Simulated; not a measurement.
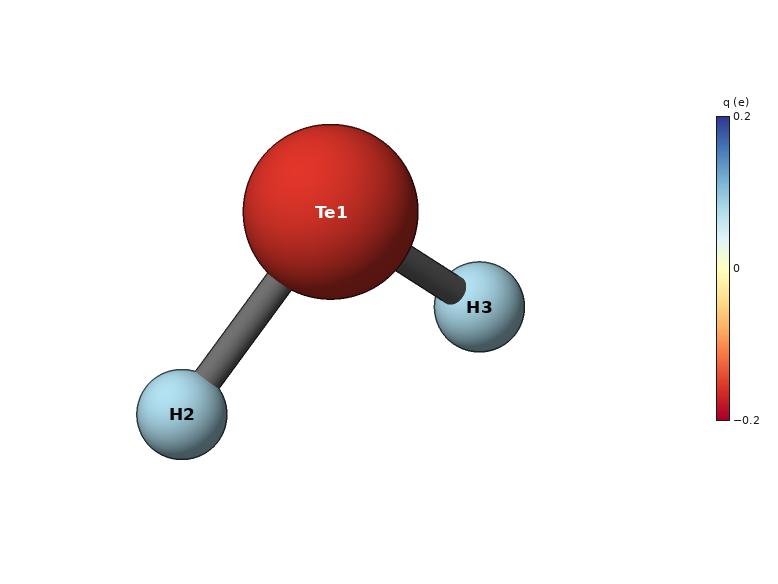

Atoms are coloured by their Mulliken charges. The geometry was computed by an optimisation with PBE0-D4/def2-TZVP. No frequency run is at hand to confirm it as a minimum. Properties computed with RKS PBE0-D4/def2-TZVP, core potentials on Te.

List the Mulliken charges.

| atom | value (e) |
| --- | --- |
| Te1 | −0.16 |
| H2 | 0.08 |
| H3 | 0.08 |

Mulliken values depend strongly on the basis set and can even reverse the polarity of a bond.

Run time: the PBE0-D4/def2-TZVP relaxation behind this (3 atoms in its input) took 1.1 s of wall time on 4 threads of Arm Neoverse V2. The host was shared with other jobs. The program was a development build.
